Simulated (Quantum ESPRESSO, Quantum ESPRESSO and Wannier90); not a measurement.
## FeW: anomalous Hall and Nernst conductivities from Wannier functions

How large a transverse current does the Berry curvature of FeW drive, and how does it follow the filling?

Calculated with Quantum ESPRESSO and Wannier90; PBE, plane waves, spinors with spin–orbit coupling; Wannier interpolation.

### Step 1. The structure

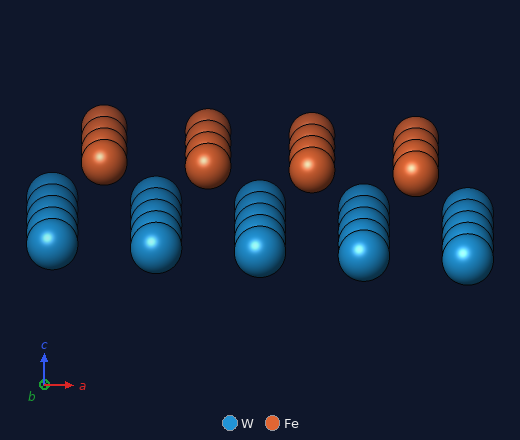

Start, viewed nearly edge on; tungsten blue, iron orange. 4×4×1 cells are drawn. Some periodic images of atoms are drawn too.

The cell holds 2 atoms: 1 W and 1 Fe. Its edges and angles: a = 2.741 Å, b = 2.741 Å, c = 13.951 Å, α = 90.0°, β = 90.0°, γ = 109.5°. free film on the lattice of the heavy metal, layer spacings from the volumes of the elements, unrelaxed, 12 A of vacuum. Vacuum lies along c.

Structure file:

```cif
data_structure
_symmetry_space_group_name_H-M 'P 1'
_symmetry_Int_Tables_number 1
_cell_length_a 2.7408
_cell_length_b 2.7408
_cell_length_c 13.9510
_cell_angle_alpha 90.000
_cell_angle_beta 90.000
_cell_angle_gamma 109.471
_cell_volume 98.81
loop_
_atom_site_label
_atom_site_type_symbol
_atom_site_fract_x
_atom_site_fract_y
_atom_site_fract_z
_atom_site_occupancy
W1 W 0.00000 0.00000 0.43009 1
Fe2 Fe 0.50000 0.50000 0.56991 1
```

 

### Step 2. The state with spin–orbit coupling

Without spin–orbit coupling the anomalous Hall conductivity of a collinear magnet vanishes, so the run uses two-component states. It also sets the energy scale for the windows of the Wannier step. With the coupling on, the direction of the moments lowers the symmetry and decides which components may be finite.

Starting order: parallel moments, majority spin along (0.00, 0.00, 1.00).

Contents of scf.in:

```
&control
  calculation = 'scf', prefix = 'w', outdir = './tmp', pseudo_dir = './pseudo'
/
&system
  ibrav = 0, nat = 2, ntyp = 2
  ecutwfc = 68
  occupations = 'smearing', smearing = 'fd', degauss = 0.003675
  nbnd = 55
  noncolin = .true., lspinorb = .true.
  starting_magnetization(2) = 0.244, angle1(2) = 0.0000, angle2(2) = 0.0000
/
&electrons
  conv_thr = 1e-09, mixing_beta = 0.4, mixing_mode = 'plain', electron_maxstep = 100
/
CELL_PARAMETERS angstrom
 1.58242484 -2.23788667 0.00000000
 1.58242484 2.23788667 0.00000000
 0.00000000 0.00000000 13.95100000
ATOMIC_SPECIES
 W 1.0 W.upf
 Fe 1.0 Fe.upf
ATOMIC_POSITIONS crystal
 W 0.00000000 0.00000000 0.43009240
 Fe 0.50000000 0.50000000 0.56990760
K_POINTS automatic
 7 7 1 0 0 0
```

Started as:

```bash
OMP_NUM_THREADS=1 mpirun -n 8 pw.x -nk 8 -in scf.in > scf.out
```

The program printed:

```text
[excerpt: banner, timings and solver notes left out]
Program PWSCF v.7.5 starts
     bravais-lattice index     =            0
     lattice parameter (alat)  =       5.1794  a.u.
     unit-cell volume          =     666.7962 (a.u.)^3
     number of atoms/cell      =            2
     number of atomic types    =            2
     number of electrons       =        30.00
     number of Kohn-Sham states=           55
     kinetic-energy cutoff     =      68.0000  Ry
     charge density cutoff     =     272.0000  Ry
     scf convergence threshold =      1.0E-09
     mixing beta               =       0.4000
     number of iterations used =            8  plain     mixing
     Exchange-correlation= PBE
                           (   1   4   3   4   0   0   0)
     Noncollinear calculation with spin-orbit
     celldm(1)=   5.179437  celldm(2)=   0.000000  celldm(3)=   0.000000
     celldm(4)=   0.000000  celldm(5)=   0.000000  celldm(6)=   0.000000
     crystal axes: (cart. coord. in units of alat)
               a(1) = (   0.577350  -0.816497   0.000000 )
               a(2) = (   0.577350   0.816497   0.000000 )
               a(3) = (   0.000000   0.000000   5.090045 )
     reciprocal axes: (cart. coord. in units 2 pi/alat)
               b(1) = (  0.866025 -0.612372  0.000000 )
[... cut ...]
     estimated scf accuracy    <       0.00000015 Ry
     total magnetization       =    -0.00     0.00     2.50 Bohr mag/cell
     absolute magnetization    =     2.99 Bohr mag/cell
     iteration #100     ecut=    68.00 Ry     beta= 0.40
     total energy              =    -402.41836259 Ry
     estimated scf accuracy    <       0.00000065 Ry
     total magnetization       =    -0.00     0.00     2.50 Bohr mag/cell
     absolute magnetization    =     2.99 Bohr mag/cell
     End of self-consistent calculation
     convergence NOT achieved after 100 iterations: stopping
     XML data file, charge density
     Called by init_run:
     Called by electrons:
     Called by c_bands:
     Called by *egterg:
     Called by h_psi:
                                        0.00s GPU  (     937 calls)
     General routines
     Parallel routines
=------------------------------------------------------------------------------=
   JOB DONE.
=------------------------------------------------------------------------------=
=------------------------------------------------------------------------------=
   JOB DONE.
=------------------------------------------------------------------------------=
```

Run time: 5.1 min. Hardware: 8 MPI ranks of Intel Xeon Platinum 8375C at 2.90GHz (Ice Lake), shared host.

No converged result was reached; the numbers in the log don't describe the system.

### Step 3. Results

| Property | Result |
| --- | --- |
| Hall conductivities | none obtained |

**Reading.** The self-consistent run didn't converge, so no Wannier model was built.

[Logs and program files are shortened in this print: banners, set-up blocks, solver, clock and traceback lines can be left out without a mark of their own.]

[Logs are printed without paths, hosts, clocks, repeated set-up lines and the standing remarks that a program may print on its own settings, such as how far it seeks lower states.]

[Hosts, paths, dates, database ids (printed as entryN), source tags and the programs' standing remarks are cut or masked in the printed files.]

[Where a cell is said to come from a database of computed structures, the database is the Materials Project.]

[Lattice constants of own cells that a recipe calls measured were typed without a cited source.]
